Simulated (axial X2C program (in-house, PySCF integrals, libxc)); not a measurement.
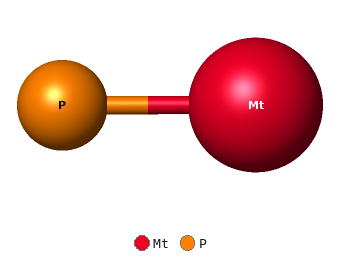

The molecule at the reference distance of 2.123 Å.

## Run report: MtP⁻, relativistic diatomic calculation

System: MtP⁻, single determinant with Ω = 7/2 (not the lowest found). The distance is the PBE0 minimum at charge −1.
Method: expectation values, HF and Kohn-Sham, two-component X2C with atomic mean-field Coulomb and Gaunt terms, Mt dyall-acv3z, P dyall-av3z (cores contracted) (axial X2C program (in-house, PySCF integrals, libxc)).

## The program's output
```
two-component X2C + atomic mean field  PBE0
basis functions 292  fitting functions 1322  grid points 5078
iter        total energy     max residual
   1     -44205.523751462     8.46e-06
   2     -44205.523751462     1.21e-05
   3     -44205.523751467     5.49e-06
   4     -44205.523751467     3.31e-06
converged
one-electron -60295.82853584  Coulomb 16444.09439162  exact exchange -172.53161416  xc functional -532.29473721  nuclear repulsion 407.53873757  atomic mean-field constant -56.50199344
```

## Expectation values by level of theory

| quantity | PBE0 | HF | PBE50 | r2SCAN | LDA |
| --- | --- | --- | --- | --- | --- |
| effective field for an electron dipole moment (GV/cm) | 122 | 490 | 204 | −28.1 | 103 |
| field gradient at the first nucleus (a.u.) | 3.23 | 3.16 | 2.64 | 4.31 | 3.69 |
| field gradient at the second nucleus (a.u.) | −0.297 | −0.314 | −0.350 | −0.150 | −0.250 |
| A∥/gI, first nucleus (MHz) | −315 | 242 | −333 | 200 | −431 |
| A∥/gI, second nucleus (MHz) | −9.74 | −31.9 | −10.1 | −3.67 | −6.57 |

Each column comes from one determinant with 3 or more unpaired spinors, which can mix states, in a basis with contracted cores. The levels disagree widely: the effective field runs from −28.1 to 490 GV/cm, A∥/gI at the first nucleus runs from −431 to 242 MHz, A∥/gI at the second nucleus runs from −31.9 to −3.67 MHz and the field gradient at the second nucleus runs from −0.350 to −0.150 a.u. They may not all have settled in the same state, and these values aren't reliable properties of the molecule.

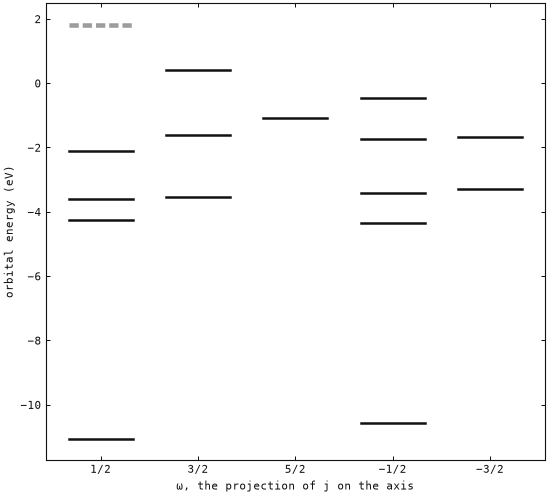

Orbital energies (PBE0) near the frontier at 2.12 Å, filled (solid) and empty (dashed). The highest filled spinor (3/2; 39 % P p, 34 % Mt d) lies at 0.42 eV, the lowest empty one (1/2; 68 % Mt p, 13 % P p) at 1.78 eV. A filled level above zero is held only by the finite basis .

## Input file
```
{"zs": [109, 15], "q": -1, "bas": ["dyall-acv3z", "dyall-av3z"], "r0": 2.27, "levels": ["PBE0", "HF", "PBE50", "r2SCAN", "LDA"], "nst": 3}
```

The line is the task of a batch: nuclear charges, charge, bases, the levels to run, a first guess of the distance and further settings. This report covers the levels named above. The log is that of the reference distance, started from orbitals converged before.

Launched within a batch (the task file carries these settings):
```bash
python <driver script> task.json out
```

## Summary

- outcome: converged; the levels of theory disagree widely; a filled level lies above zero
- hardware: 1 thread of Arm Neoverse V1, 24 GiB of memory available, shared host
- wall time: 13 s
- peak memory: 0.6 GiB

## Remarks

The highest filled level (PBE0, up to 0.42 eV) lies above zero. That is common for anions, where the functional's self-interaction leaves the outer electrons unbound; only the finite basis holds them, so such levels depend on it.
